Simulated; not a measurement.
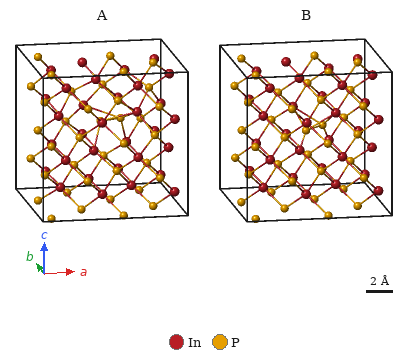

Two geometries of a defect cell of composition In₃₂P₃₃ (cell charge −3), drawn at one scale. One is the start of a relaxation, the other its converged end. The picture is a ball-and-stick view of the cell of the calculation (origin shifted), seen slightly off an axis.

The calculation used DFT, PBEsol, PAW, plane waves. Settings: plane-wave cutoff 420 eV; k-point mesh 1 × 1 × 1; mesh shifted by (0.25, 0.25, 0.25); collinear spin; atoms relaxed in a fixed cell; force threshold 0.03 eV/Å; at most 80 steps.

> Which one is relaxed?

Structure A is the relaxed one. The largest move is that of a P atom, 0.77 Å along [0 1 3]. Largest moves by element: P 0.77 Å, In 0.46 Å. The lattice vectors keep their values. Near-neighbour distances that change, for instance: In–P 1.703 → 2.482 Å, In–P 1.690 → 2.459 Å, In–P 2.776 → 3.141 Å, In–P 2.760 → 2.473 Å. Bond angles that change, for instance: In–P–In 95.3° → 122.2°, P–In–P 130.9° → 109.4°, In–P–P 65.8° → 84.8°. After 13 geometry steps the energy has fallen by 16.233 eV per cell of the calculation. Largest force component: 29 eV/Å at the start, 0.025 eV/Å at the end. The program noted that the starting moments weren't kept.

Limits of the set-up: the cell is charged, on a uniform background, and energies carry no finite-size correction.

Timing: the PBEsol relaxation behind this (65 atoms in its input) took 20 s (wall time) on one NVIDIA GB200 GPU, with 8 threads of Arm Neoverse V2. Command: `dft run in.yaml --threads 8 --pin off --max-ram 118750MiB --runs-dir r --events-out ev --progress --plain --backend cuda --devices 0, --max-vram 170GiB`. The host was shared, so the time is rough. The program was a development build.
